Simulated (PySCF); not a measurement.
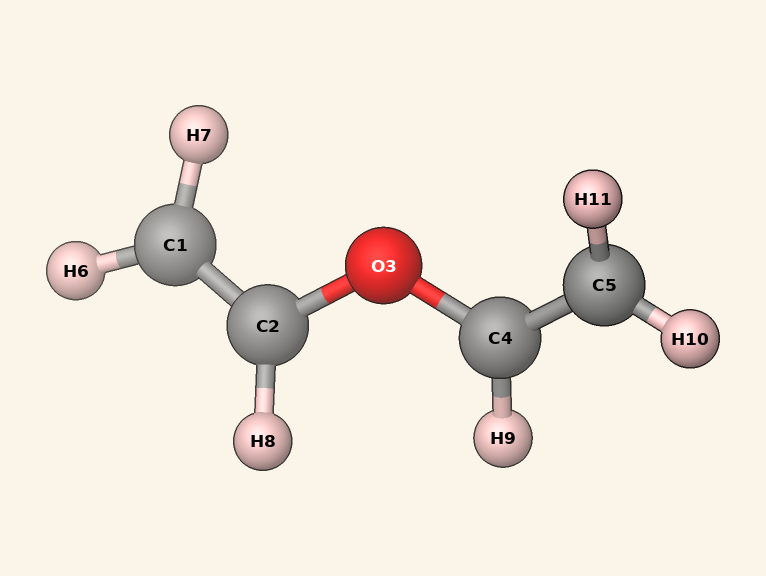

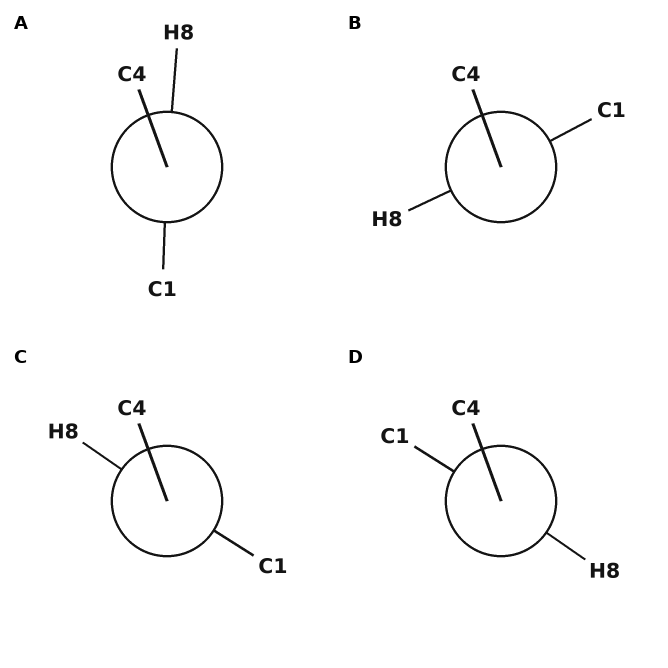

Distant atoms are faded towards the background colour. Bonds that would overlap in a projection are set slightly apart. Geometry: a distorted geometry made from a computed GFN2-xTB structure, not a minimum.

**Which Newman projection shows the view along O3–C2, with O3 in front?**

A. The torsion angle C4–O3–C2–C1 is −158°, antiperiplanar (anti).

Cost: the PBE0/pcSseg-1 NMR shielding run behind this (11 atoms in its input) took 6.9 s on one thread (processor not recorded).
